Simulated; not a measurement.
## The puckered SnSe monolayer under a gate

Wanted: Fermi level and gate voltage of the puckered SnSe monolayer as it is charged.

Program: an electronic-structure code. Level of theory: plane-wave DFT, PBE-D3(BJ), built-in PAW, in the first sound run; inputs show where later runs differ. Results are calculated unless marked as measured.

### 1. The starting structure

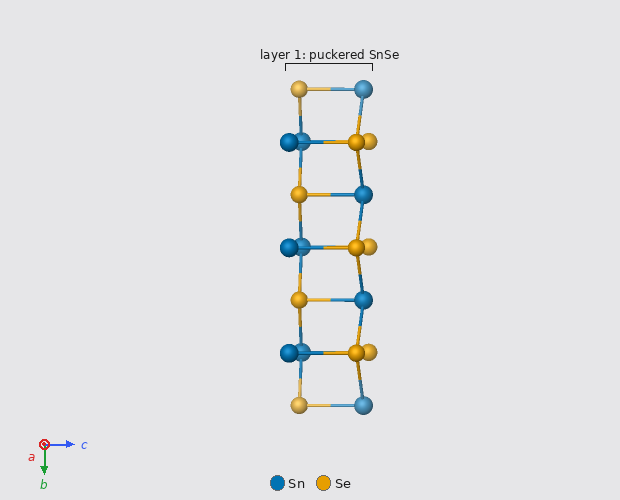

Start, viewed from the side, with the c axis across the page; tin blue, selenium orange. 1×2×1 cells are drawn. Some periodic images of atoms are drawn too.

The cell holds 4 atoms: 2 Sn and 2 Se. Cell: a = 4.400 Å, b = 4.290 Å, c = 36.594 Å, α = 90.0°, β = 90.0°, γ = 90.0°. Vacuum lies along c.

### 2. Relaxation

The starting cell is a guess, so the in-plane lattice and the atoms are relaxed first, with the slab cut off from its images along the normal.

input.yaml reads:

```yaml
crystal:
  lattice:
    - [4.4, 0.0, 0.0]
    - [0.0, 4.29, 0.0]
    - [0.0, 0.0, 36.5935999985]
  atoms:
    - { symbol: Sn, position: [0.06, 0.0, 0.461829391] }
    - { symbol: Se, position: [0.44, 0.5, 0.4645621092] }
    - { symbol: Se, position: [0.94, 0.0, 0.5354378908] }
    - { symbol: Sn, position: [0.56, 0.5, 0.538170609] }
  periodic: [true, true, false]
kpoints:
  mp_grid: { grid: [8, 8, 1] }
hamiltonian:
  xc: pbe
  dispersion: d3bj
scf:
  occupations: { method: fermi_dirac, width: 0.05 }
  convergence: { dr2_threshold: 1.0e-09 }
relax:
  f_tol: 0.004
  max_steps: 90
  cell: {}
output:
  write_potential: true
  write_density: true
  volumetric_format: npy
```

On the command line:

```console
dft run input.yaml --threads 4 --pin off --max-ram 16384MiB --backend cpu --events-out ev --progress --plain --runs-dir out
```

Numbers of over 12 decimals in the logs are rounded to 6 here.

Log:

```text
Warning: relax.cell: scf.convergence.dr2_threshold = 1e-9 eV is looser than the 2.44384949048e-10 eV advised for a relaxation that steers and ends on the stress (1e-10 eV for each atom of the cell: 4, times the square of relax.cell.stress_2d_tol = 0.05 N/m over 12.8 Å (the atoms' height at the walk's start and 5 Å past either face), 3.908e-2 GPa, over a crystal's default 0.05). What an SCF threshold leaves in a stress goes as its square root, and in the free energy as the threshold itself, and one threshold admits the most on a small cell: [figures from the program's tests cut] Set scf.convergence.dr2_threshold to 2.44384949048e-10 eV or tighter. [rest of the remark cut]
Engine: dft, aarch64-unknown-linux-gnu
Pseudopotentials: kind: paw
Pseudopotential: Sn, paw, valence charge 14, recommended cutoff 420 eV (normal), Sn.paw
Pseudopotential: Se, paw, valence charge 16, recommended cutoff 420 eV (normal), Se.paw
Functional definition: PBE
  parameter kappa = 0.804
  parameter beta = 0.066725
  exchange = pbe_x(kappa = kappa, mu = beta*pi^2/3)
  correlation = pbe_c(beta = beta)
Crystal: 4 atoms, lattice volume = 690.741 Å³
Basis set: ecut = 420 eV, 13555 PW (Γ), exchange–correlation on 60×60×500 points (8 copies of the dense FFT grid, shifted against one another)
Bands: 36, of which v1, the nominal top of the filled ones, is band 30 counted from 1 (29 counted from 0)
Symmetry: 4 space group operations
Space group: Pmn21 (ITA 31), of the structure as read, at distance tolerance 8.8e-5 Å
k-points: 25 of 64 (time reversal used)
Non-local potential: Sn, projectors of the file, l = 0: 2, l = 1: 2, l = 2: 2, l = 3: 2
Non-local potential: Se, projectors of the file, l = 0: 2, l = 1: 2, l = 2: 3, l = 3: 1
PAW form: soft (Blöchl's): semilocal exchange-correlation on the pseudo side does not see the compensation charge
PAW one-centre angular grid: Sn, 590 points (default); XC on 64 Gauss nodes
PAW one-centre angular grid: Se, 590 points (default); XC on 64 Gauss nodes
Initial density: superposition of atomic densities (neutral atoms: chi_scale 0, normalization atom), corrected by the library's trained network
Initial wavefunctions: pseudopotential atomic-orbital guess
Functional: x = pbe(κ = 0.804, μ = 0.219515), c = pbe(β = 0.066725)
SCF iter   1: F=—  HF=-22988.942436 eV  |F-HF|=—  |Δ(HF+E_count)|=         —  Δρ=7.27e-4  dr2=6.09e-3  ethr=1.77e-3  ⟨swp⟩=11.4  Hψ=4784  notcnv=0
preconditioner: auto → Resta (q_TF=auto, 1.816 Å⁻¹)  ε∞=1.6  [insulator: Δε(μ)=1.281 eV  Ē_g=8.505 eV  σ=0.050 eV  W_gap=1.00  n_scr=72 (ndim 8)  ℏωp=6.3 eV  f_vac=0.804  D(μ)=0.00/eV (n_scr^D=0)  ε∞_Penn≈1.6  vacuum switching on, ρ_ref=5.2e-3 e/Å³]
SCF iter   2: F=—  HF=-22988.937871 eV  |F-HF|=—  |Δ(HF+E_count)|=   4.56e-3  Δρ=3.80e-4  dr2=1.34e-3  ethr=1.02e-5  ⟨swp⟩=3.4  Hψ=2256  notcnv=0  defer=29
SCF iter   3: F=—  HF=-22988.938037 eV  |F-HF|=—  |Δ(HF+E_count)|=   1.65e-4  Δρ=1.64e-4  dr2=2.37e-4  ethr=2.24e-6  ⟨swp⟩=2.4  Hψ=1423  notcnv=0  defer=29
SCF iter   4: F=—  HF=-22988.938218 eV  |F-HF|=—  |Δ(HF+E_count)|=   1.81e-4  Δρ=5.77e-5  dr2=5.22e-5  ethr=3.95e-7  ⟨swp⟩=3.0  Hψ=1664  notcnv=0  defer=29
SCF iter   5: F=—  HF=-22988.938175 eV  |F-HF|=—  |Δ(HF+E_count)|=   4.33e-5  Δρ=2.15e-5  dr2=4.04e-6  ethr=8.69e-8  ⟨swp⟩=3.5  Hψ=1561  notcnv=0  defer=29
SCF iter   6: F=—  HF=-22988.938131 eV  |F-HF|=—  |Δ(HF+E_count)|=   4.35e-5  Δρ=8.14e-6  dr2=7.22e-7  ethr=6.73e-9  ⟨swp⟩=3.0  Hψ=1810  notcnv=0  defer=28
SCF iter   7: F=—  HF=-22988.938131 eV  |F-HF|=—  |Δ(HF+E_count)|=   4.38e-8  Δρ=1.96e-6  dr2=3.31e-8  ethr=1.20e-9  ⟨swp⟩=2.9  Hψ=1823  notcnv=0  defer=28
SCF iter   8: F=—  HF=-22988.938131 eV  |F-HF|=—  |Δ(HF+E_count)|=   7.44e-8  Δρ=4.40e-7  dr2=3.32e-9  ethr=5.52e-11  ⟨swp⟩=3.0  Hψ=1845  notcnv=0  defer=28
SCF iter   9: F=-22988.938131 eV  HF=-22988.938131 eV  |F-HF|=2.61e-9  |Δ(HF+E_count)|=  8.99e-10  Δρ=1.79e-7  dr2=3.54e-10  ethr=1.67e-12  ⟨swp⟩=11.1  Hψ=5835  notcnv=0
SCF 1 converged in 9 iterations: F = -22988.938131 eV  dr2 = 3.54e-10
  greatest PAW one-centre occupation: 1.000 electrons in one spin orbital (limit 2), on the Se atom at site 1 (counted from 0), in its partial waves of l = 2
relax step   1: F+E_penalty+E_count = -22988.93813124 eV  Δ(F+E_penalty+E_count) = +0.000e0 eV  max|allowed force component| = 7.016e-1 eV/Å  Δτ_max = 0.0000 Å  P = +2.214 N/m  Ω = 690.741 Å³  fix = [c, alpha, beta]  reactions: c +0.000 N/m  (9 SCF iters, accepted)
Crystal: 4 atoms, lattice volume = 695.783 Å³
Basis set: ecut = 420 eV, 13639 PW (Γ), exchange–correlation on 60×60×500 points (8 copies of the dense FFT grid, shifted against one another)
Initial density: handed on by an earlier stage of this run
Initial wavefunctions: those handed on with the density
iter 1 solved again at ethr=2.62e-4 eV; its pass at ethr=3.10e-3 eV (dr2=1.57e-1 eV) is discarded
SCF iter   1: F=—  HF=-22989.078728 eV  |F-HF|=—  |Δ(HF+E_count)|=         —  Δρ=3.57e-3  dr2=1.58e-1  ethr=2.62e-4  ⟨swp⟩=2.4  Hψ=5390  notcnv=0
preconditioner: auto → Resta (q_TF=auto, 1.813 Å⁻¹)  ε∞=1.6  [insulator: Δε(μ)=1.243 eV  Ē_g=8.112 eV  σ=0.050 eV  W_gap=1.00  n_scr=72 (ndim 8)  ℏωp=6.3 eV  f_vac=0.800  D(μ)=0.00/eV (n_scr^D=0)  ε∞_Penn≈1.6  vacuum switching on, ρ_ref=4.8e-3 e/Å³]
SCF iter   2: F=—  HF=-22989.045833 eV  |F-HF|=—  |Δ(HF+E_count)|=   3.29e-2  Δρ=1.99e-3  dr2=2.63e-2  ethr=2.62e-4  ⟨swp⟩=4.3  Hψ=1812  notcnv=0
SCF iter   3: F=—  HF=-22989.043691 eV  |F-HF|=—  |Δ(HF+E_count)|=   2.14e-3  Δρ=8.53e-4  dr2=5.49e-3  ethr=4.38e-5  ⟨swp⟩=3.4  Hψ=1830  notcnv=0
SCF iter   4: F=—  HF=-22989.043725 eV  |F-HF|=—  |Δ(HF+E_count)|=   3.44e-5  Δρ=1.76e-4  dr2=2.74e-4  ethr=9.14e-6  ⟨swp⟩=3.2  Hψ=1646  notcnv=0
SCF iter   5: F=—  HF=-22989.043770 eV  |F-HF|=—  |Δ(HF+E_count)|=   4.44e-5  Δρ=5.20e-5  dr2=2.01e-5  ethr=4.56e-7  ⟨swp⟩=2.5  Hψ=1482  notcnv=0
SCF iter   6: F=—  HF=-22989.043766 eV  |F-HF|=—  |Δ(HF+E_count)|=   4.11e-6  Δρ=1.96e-5  dr2=3.43e-6  ethr=3.36e-8  ⟨swp⟩=3.8  Hψ=2086  notcnv=0
SCF iter   7: F=—  HF=-22989.043720 eV  |F-HF|=—  |Δ(HF+E_count)|=   4.58e-5  Δρ=3.90e-6  dr2=1.01e-7  ethr=5.72e-9  ⟨swp⟩=3.8  Hψ=1897  notcnv=0
SCF iter   8: F=—  HF=-22989.043720 eV  |F-HF|=—  |Δ(HF+E_count)|=   1.71e-7  Δρ=1.22e-6  dr2=8.38e-9  ethr=1.69e-10  ⟨swp⟩=3.0  Hψ=1529  notcnv=0
SCF iter   9: F=-22989.043720 eV  HF=-22989.043720 eV  |F-HF|=7.09e-10  |Δ(HF+E_count)|=   3.27e-8  Δρ=2.77e-7  dr2=4.07e-10  ethr=1.67e-12  ⟨swp⟩=11.7  Hψ=6031  notcnv=0
SCF 2 converged in 9 iterations: F = -22989.043720 eV  dr2 = 4.07e-10
[...]
SCF iter   7: F=—  HF=-22989.092990 eV  |F-HF|=—  |Δ(HF+E_count)|=   2.50e-7  Δρ=1.12e-6  dr2=1.02e-8  ethr=3.28e-10  ⟨swp⟩=3.4  Hψ=1595  notcnv=0
SCF iter   8: F=-22989.092990 eV  HF=-22989.092990 eV  |F-HF|=6.18e-9  |Δ(HF+E_count)|=   2.26e-8  Δρ=3.56e-7  dr2=6.19e-10  ethr=1.67e-12  ⟨swp⟩=11.8  Hψ=6325  notcnv=0
SCF 3 converged in 8 iterations: F = -22989.092990 eV  dr2 = 6.19e-10
relax step   3: F+E_penalty+E_count = -22989.09298992 eV  Δ(F+E_penalty+E_count) = -4.927e-2 eV  max|allowed force component| = 4.153e-2 eV/Å  Δτ_max = 0.0932 Å  P = +0.158 N/m  Ω = 696.473 Å³  energy of the carried Pulay correction = -1.557e-4 eV  fix = [c, alpha, beta]  reactions: c +0.000 N/m  (8 SCF iters, accepted)
[...]
relax step   4: F+E_penalty+E_count = -22989.09541269 eV  Δ(F+E_penalty+E_count) = -2.423e-3 eV  max|allowed force component| = 2.226e-2 eV/Å  Δτ_max = 0.0200 Å  P = +0.103 N/m  Ω = 700.410 Å³  energy of the carried Pulay correction = -2.619e-4 eV  fix = [c, alpha, beta]  reactions: c +0.000 N/m  (7 SCF iters, accepted)
[...]
relax step   5: F+E_penalty+E_count = -22989.09659302 eV  Δ(F+E_penalty+E_count) = -1.180e-3 eV  max|allowed force component| = 5.654e-3 eV/Å  Δτ_max = 0.0095 Å  P = +0.011 N/m  Ω = 703.043 Å³  energy of the carried Pulay correction = -3.326e-4 eV  fix = [c, alpha, beta]  reactions: c +0.000 N/m  (7 SCF iters, accepted)
[...]
relax step   6: F+E_penalty+E_count = -22989.09682197 eV  Δ(F+E_penalty+E_count) = -2.289e-4 eV  max|allowed force component| = 1.920e-3 eV/Å  Δτ_max = 0.0042 Å  P = +0.017 N/m  Ω = 703.288 Å³  energy of the carried Pulay correction = -3.392e-4 eV  fix = [c, alpha, beta]  reactions: c +0.000 N/m  (7 SCF iters, accepted)
Basis set: ecut = 420 eV, 13775 PW (Γ), exchange–correlation on 64×60×500 points (8 copies of the dense FFT grid, shifted against one another)
Initial wavefunctions: pseudopotential atomic-orbital guess (no wavefunctions were taken with the density)
iter 1 solved again at ethr=8.34e-7 eV; its pass at ethr=3.10e-3 eV (dr2=5.01e-4 eV) is discarded
SCF iter   1: F=—  HF=-22989.087358 eV  |F-HF|=—  |Δ(HF+E_count)|=         —  Δρ=1.45e-4  dr2=3.55e-6  ethr=8.34e-7  ⟨swp⟩=5.9  Hψ=7942  notcnv=0
preconditioner: auto → Resta (q_TF=auto, 1.810 Å⁻¹)  ε∞=1.6  [insulator: Δε(μ)=1.243 eV  Ē_g=8.233 eV  σ=0.050 eV  W_gap=1.00  n_scr=72 (ndim 8)  ℏωp=6.3 eV  f_vac=0.805  D(μ)=0.00/eV (n_scr^D=0)  ε∞_Penn≈1.6  vacuum switching on, ρ_ref=4.9e-3 e/Å³]
SCF iter   2: F=—  HF=-22989.093694 eV  |F-HF|=—  |Δ(HF+E_count)|=   6.34e-3  Δρ=7.25e-5  dr2=8.80e-7  ethr=5.92e-9  ⟨swp⟩=4.5  Hψ=2054  notcnv=0
SCF iter   3: F=—  HF=-22989.096915 eV  |F-HF|=—  |Δ(HF+E_count)|=   3.22e-3  Δρ=1.15e-5  dr2=2.06e-7  ethr=1.47e-9  ⟨swp⟩=3.1  Hψ=1338  notcnv=0
SCF iter   4: F=—  HF=-22989.097102 eV  |F-HF|=—  |Δ(HF+E_count)|=   1.86e-4  Δρ=2.55e-6  dr2=9.43e-9  ethr=3.43e-10  ⟨swp⟩=3.1  Hψ=1546  notcnv=0
iter 5 met the thresholds in force, and the SCF goes on: an eigenvalue changes by 9.84 meV, over its tolerance of 1.10 meV (output.eigenvalues, Limitations)
SCF iter   5: F=-22989.097124 eV  HF=-22989.097123 eV  |F-HF|=1.14e-6  |Δ(HF+E_count)|=   2.14e-5  Δρ=4.28e-7  dr2=7.48e-10  ethr=1.67e-12  ⟨swp⟩=15.2  Hψ=7711  notcnv=0
iter 6 met the thresholds in force, and the SCF goes on: an eigenvalue changes by 1.11 meV, over its tolerance of 1.03 meV (output.eigenvalues, Limitations)
SCF iter   6: F=-22989.097124 eV  HF=-22989.097124 eV  |F-HF|=7.48e-8  |Δ(HF+E_count)|=   1.07e-6  Δρ=1.21e-7  dr2=1.53e-10  ethr=1.25e-12  ⟨swp⟩=8.2  Hψ=5548  notcnv=0
Mixer restart at iter 6: flushing history
SCF iter   7: F=-22989.097124 eV  HF=-22989.097124 eV  |F-HF|=5.46e-10  |Δ(HF+E_count)|=   7.52e-8  Δρ=1.68e-7  dr2=4.57e-10  ethr=1.00e-12  ⟨swp⟩=8.0  Hψ=5552  notcnv=0
SCF 7 converged in 7 iterations: F = -22989.097124 eV  dr2 = 4.57e-10
relax step   7: F+E_penalty+E_count = -22989.09712419 eV  Δ(F+E_penalty+E_count) = -3.022e-4 eV  max|allowed force component| = 1.873e-3 eV/Å  Δτ_max = 0.0000 Å  P = +0.015 N/m  Ω = 703.288 Å³  fix = [c, alpha, beta]  reactions: c +0.000 N/m  stress off target by 2.91e-2 N/m on what of the cell is left free  SCF on the basis re-selected at this cell (its energy is not comparable with the rows above)  (7 SCF iters)
basis re-selected at this cell: Δ(F+E_penalty+E_count) = -3.022e-4 eV, ΔP = -0.002 N/m vs the last step (what re-selecting the basis moved, of the pressure what is left beyond the Pulay correction that the steps carried, after the strain that the cell walked since its last selection, with what the two solves' SCF thresholds leave and, on support functions, any second-order correction that the steps lacked; it is no measure of the basis error at this ecutwfc). The dense FFT grid was sized anew with the basis: this SCF ran on 32×30×250 points, the steps before it on 30×30×250, so part of this shift can come from that change (see relax.cell in the input reference). [rest of the remark cut]
SCF converged after 7 iterations
an eigenvalue changed by more than its tolerance at an iteration that met the thresholds in force, so the SCF went on 2 times, its first undamped step at iteration 6: the last check found none over its tolerance
Free energy (F): -22989.097124 eV
Harris-Foulkes:  -22989.097124 eV  (|F-HF|=5.46e-10)
Internal energy: -22989.097124 eV  (E = F + TS)
E sigma→0 (E₀):  -22989.097124 eV
Entropy (-TS):   -0.000000 eV (-0.000 meV/atom)
Fermi energy:    -3.904494 eV
--- Per-component energies (eV) ---
  E_band       = -1734.013851
  E_kinetic    = 605.733138
  E_local      = -134091.302500  (includes V_loc(G=0)·N_el)
  E_nonlocal   = -1257.186889
  E_hartree    = 66829.510865
  E_xc         = -973.700565
  E_vxc        = -387.667315  (∫ρ·V_xc dr)
  E_paw        = -12089.027802  (= ΣΔE_a)
  E_vpaw       = -262.611914  (= ΣTr[D̂ρ^β])
  E_aug_tail   = -0.001173  (compensation charges beyond the density's cutoff)
  E_ewald      = 57987.825137
  E_disp       = -0.947336  (pairwise vdW)
  E_smearing   = -0.000000  (= −TS)
  E_closure    = 0.000000  (closes the sum)
  Σ components = -22989.097124   (vs F -22989.097124, Δ=0.00e0)
--- Forces (eV/Å), atoms counted from 1 ---
  atom   1  Sn    -0.00187286     0.00000000    -0.00112742
  atom   2  Se     0.00187329     0.00000000     0.00170036
  atom   3  Se     0.00187329     0.00000000    -0.00170036
  atom   4  Sn    -0.00187286     0.00000000     0.00112742
  max |Σ_I F_I| component: 8.54e-7 eV/Å
--- 2D stress c σ (N/m, compression-positive) ---
        0.029100       0.000000       0.000000
        0.000000       0.000623       0.000000
        0.000000       0.000000       0.000000
  P = ½ c Tr σ = 0.0149 N/m
--- Band table (eV; the first three rows and the last of 25) ---
  k-point 0: bands = [... 26 lower, -7.3116, -6.1196, -6.1109, -4.8122, -2.9549, -1.3298, -0.8949, -0.5847, ... 2 higher]
  k-point 1: bands = [... 26 lower, -7.1637, -6.1415, -5.8156, -4.8830, -2.8732, -1.2733, -1.0584, -0.9990, ... 2 higher]
  k-point 2: bands = [... 26 lower, -6.8257, -6.0391, -5.3060, -5.1103, -2.6011, -2.4072, -1.6926, -1.1690, ... 2 higher]
  k-point 24: bands = [... 26 lower, -7.5933, -7.5933, -6.0055, -6.0055, -1.2325, -1.2325, 0.1322, 0.1322, ... 2 higher]
  the weakly bound empty levels are not read free of the cell's end (no_gap_told)
--- Relaxed structure (6 steps of the walk, 6 accepted, 1 SCFs on fresh bases) ---
  F+E_penalty+E_count = -22989.09712419 eV   max|allowed force component| = 1.873e-3 eV/Å   (the final SCF, on the basis selected at the relaxed cell)
  cell:  # Å, volume = 703.2883 Å³
    - [4.503670, 0.0, 0.0]
    - [0.0, 4.267383, 0.0]
    - [0.0, 0.0, 36.5935999985]
  atoms:
    - { symbol: Sn, position: [0.038272, 0.0, 0.460865] }
    - { symbol: Se, position: [0.461728, 0.500000, 0.465255] }
    - { symbol: Se, position: [0.961728, 0.0, 0.534745] }
    - { symbol: Sn, position: [0.538272, 0.500000, 0.539135] }
```

It took 1.8 min on 4 threads of Arm Neoverse V1, shared host; peak memory 1.2 GiB; 7.1 min of CPU time.

Relaxation path:

```
step  energy less that of the first step (eV)  largest force component (eV/Å)  volume (Å³)
   1                                   0.0000                          0.7016       690.74
   2                                  -0.1056                          0.4578       695.78
   3                                  -0.1549                          0.0415       696.47
   4                                  -0.1573                          0.0223       700.41
   5                                  -0.1585                          0.0057       703.04
   6                                  -0.1587                          0.0019       703.29
  7*                                  -0.1590                          0.0019       703.29
```

Relaxation steps marked * repeat the geometry before them on a plane-wave basis chosen anew for their cell, so energy and pressure can jump there.

The run keeps the 4 symmetry operations that it works with, so distortions that break them were not tested.

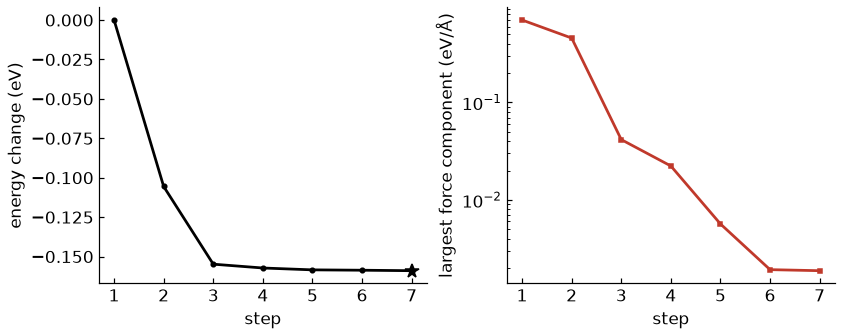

Energy and largest force along the relaxation. Stars mark steps on a basis chosen anew.

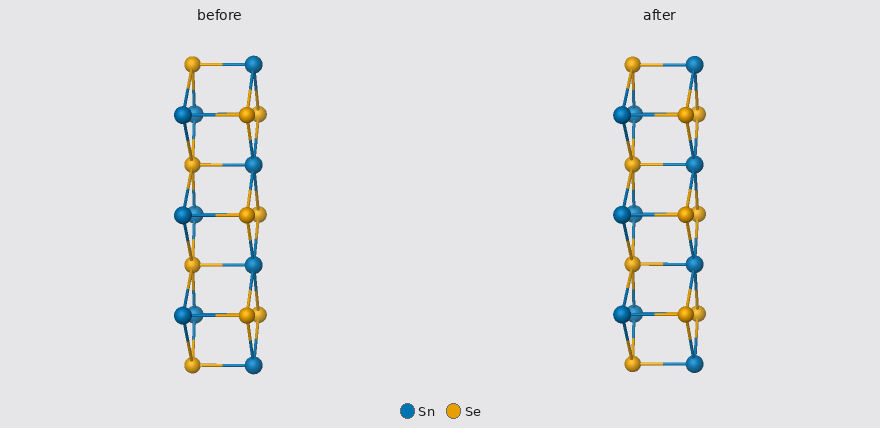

The structure before and after the relaxation, drawn at the same scale.

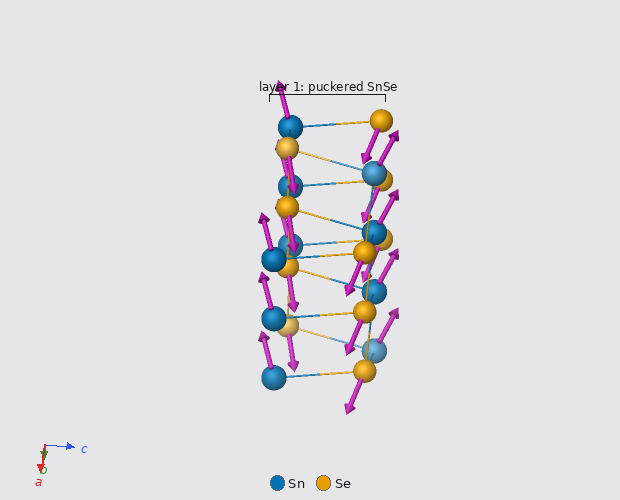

Displacements in the relaxation, exaggerated, measured against the changing cell; the longest in the cell stands for 0.10 Å. 1×2×1 cells are drawn. Some periodic images of atoms are drawn too.

```csv
cell as run,before,after,change
a (Å),4.400,4.504,+2.4 %
b (Å),4.290,4.267,-0.5 %
```

The atoms that moved most (Å, along periodic axes as changes of fractional coordinates times the final cell, across vacuum about the mean position):

| atom | dx | dy | dz | length |
| --- | --- | --- | --- | --- |
| Sn4 | -0.098 | 0.000 | 0.035 | 0.104 |
| Sn1 | -0.098 | 0.000 | -0.035 | 0.104 |
| Se3 | 0.098 | 0.000 | -0.025 | 0.101 |
| Se2 | 0.098 | 0.000 | 0.025 | 0.101 |

The relaxed structure:

```cif
data_structure
_symmetry_space_group_name_H-M 'P 1'
_symmetry_Int_Tables_number 1
_cell_length_a 4.5037
_cell_length_b 4.2674
_cell_length_c 36.5936
_cell_angle_alpha 90.000
_cell_angle_beta 90.000
_cell_angle_gamma 90.000
_cell_volume 703.29
loop_
_atom_site_label
_atom_site_type_symbol
_atom_site_fract_x
_atom_site_fract_y
_atom_site_fract_z
_atom_site_occupancy
Sn1 Sn 0.03827 0.00000 0.46086 1
Se2 Se 0.46173 0.50000 0.46526 1
Se3 Se 0.96173 0.00000 0.53474 1
Sn4 Sn 0.53827 0.50000 0.53914 1
```

The lattice constant a goes from 4.400 to 4.504 Å.

(Continued in part 2 of 4.)

[Logs are printed without paths, hosts, clocks, repeated set-up lines and the standing remarks that a program may print on its own settings, such as how far it seeks lower states.]

[Hosts, paths, dates, database ids (printed as entryN), source tags and the programs' standing remarks are cut or masked in the printed files.]

[Maps of the electrostatic potential energy from the program leave out the sawtooth potential of an applied field or a dipole correction, so their vacuum need not be flat; planar profiles and work functions include it.]
